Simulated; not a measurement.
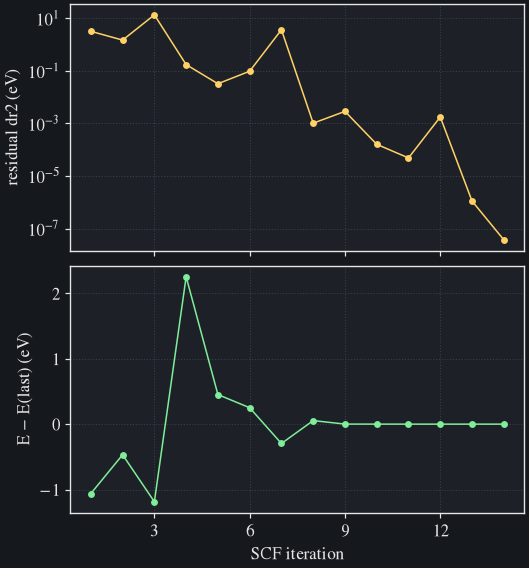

The plot shows the SCF iterations of a calculation: density residual dr2, Harris–Foulkes energy less its last value. dr2 is the charge part; the magnetisation has a residual of its own.

MoRu (2 atoms in the cell), run with an electronic-structure code.

```
crystal:
  lattice:
    - [2.7138873396, 0.0, 0.0]
    - [0.0, 2.7138873396, 0.0]
    - [0.0, 0.0, 3.7776756534]
  atoms:
    - { symbol: Mo, position: [0.5, 0.5, 0.0] }
    - { symbol: Ru, position: [0.0, 0.0, 0.5] }
kpoints:
  mp_grid: { grid: [20, 20, 14] }
hamiltonian:
  xc: pbe
  pseudopotentials: { kind: paw, source: dft }
scf:
  occupations: { method: gaussian, width: 0.1 }
output:
  forces: true
  eigenvalues: true
  stress: true
magnetization:
  spin_polarized: true
```

Command:
```bash
dft run input.yaml --threads 1 --pin off --max-ram 2560MiB --backend cpu --events-out ev --progress --plain --runs-dir out
```

Did the calculation converge?

The run converged; it took 14 iterations. The residual falls unevenly and jumps up by a factor of two or more 5 times on the way down, most sharply at step 7 (by a factor of about 40).

A run of the calculation behind this (2 atoms in its input) took 74 s on one thread of Arm Neoverse V1, with a peak memory of 1.1 GiB. The host was shared with other jobs. The program was a development build.
